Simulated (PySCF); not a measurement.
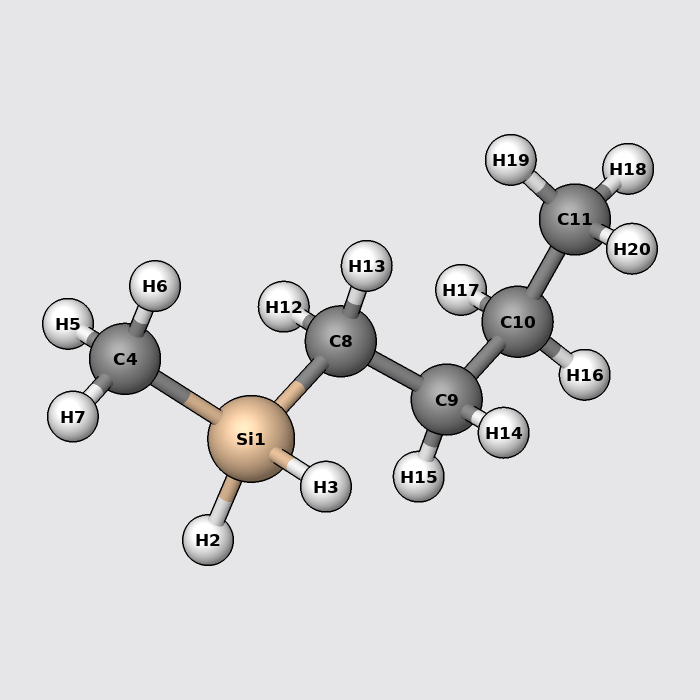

Every bond is drawn as one stick. The computed structure is the end point of a PBE0-D3(BJ)/def2-SVP optimisation. No frequency run is at hand to confirm it as a minimum. Level of theory: PBE0/pcSseg-1 (PySCF 2.14.0).

List the Mayer bond orders of Si1–C4, Si1–C8, C8–C9, C9–C10, C10–C11 (bonds between heavy atoms, one of each equivalent set).

```
   bond  Mayer order  length (Å)
 Si1–C4         0.96       1.881
 Si1–C8         0.92       1.886
  C8–C9         1.02       1.528
 C9–C10         1.05       1.528
C10–C11         1.05       1.521
```

The PBE0/pcSseg-1 NMR shielding run behind this (20 atoms in its input) took 71 s on one thread of AMD EPYC, with a peak memory of 1.1 GiB. The host was shared with other jobs.
